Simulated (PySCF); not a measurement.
**C5H9N3Si2 (SMILES c1ccc([SiH]2N[SiH2]N2)nc1): density, localisation and related maps**

```xyz
19

C     3.1184    0.2873   -0.6371
C     2.9359   -0.6659    0.3520
C     1.6468   -0.9415    0.7745
C     0.5773   -0.2612    0.2016
Si   -1.2112   -0.5715    0.7173
N    -2.1892    0.8238    1.0612
Si   -3.2630    0.6466   -0.2978
N    -2.3665   -0.8228   -0.5573
N     0.7647    0.6514   -0.7476
C     1.9925    0.9148   -1.1511
H     4.1044    0.5365   -0.9989
H     3.7826   -1.1819    0.7843
H     1.4600   -1.6770    1.5425
H    -1.2789   -1.5952    1.7642
H    -2.0307    1.6038    1.6700
H    -3.1306    1.6572   -1.3413
H    -4.6402    0.3920    0.1161
H    -2.3614   -1.4551   -1.3346
H     2.0791    1.6678   -1.9256
```

Geometry: GFN2-xTB.

Level of theory: PBE0/pcSseg-1, SCF density, gas phase, non-relativistic in PySCF.

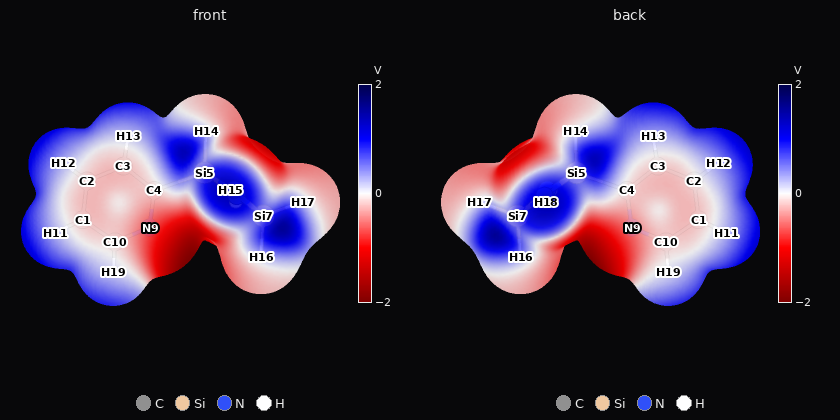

Figure 1. The molecular electrostatic potential painted on the density surface at 0.002 e/bohr³, seen from the front and from behind; the colour scale runs from red (negative) to blue (positive).

> Where is the surface potential most negative and most positive?

The most negative region (about −1.9 V) lies over N9, the most positive (about +1.4 V) over Si7. N9 is a likely acceptor of a hydrogen bond.

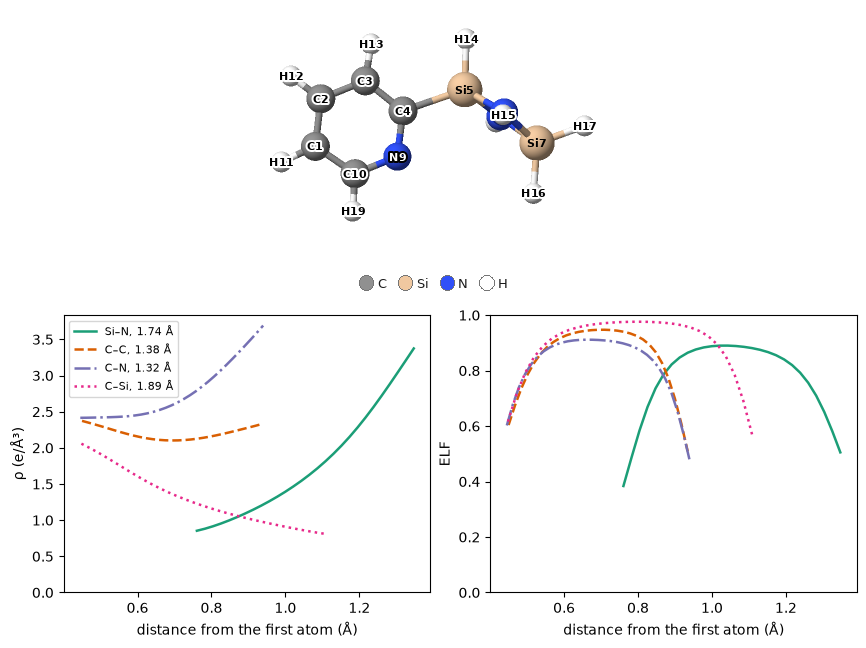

Figure 2. Total electron density and ELF along straight lines between neighbouring atoms. The curves leave out the atomic cores. The structure is drawn too.

> What can be read from the curves?

Si–N (1.74 Å): the density is about 1 e/Å³ at the midpoint; the ELF peaks at about 0.90 between the atoms; a shared but strongly polarised pair.
C–C (1.38 Å): ρ at the midpoint is about 2.1 e/Å³; the ELF peaks at about 0.95 between the atoms (a covalent bond).
C–N (1.32 Å): ρ at the midpoint is about 2.5 e/Å³; the ELF peaks at about 0.90 between the atoms; localised, covalent bonding.
C–Si (1.89 Å): the density is about 0.97 e/Å³ at the midpoint; the ELF peaks at about 1 between the atoms, as expected for localised, covalent bonding.

Timing: the PBE0/pcSseg-1 NMR shielding run behind this (19 atoms in its input) took 58 s on one thread of Arm Neoverse V1, with a peak memory of 1.1 GiB. The host was shared with other jobs.
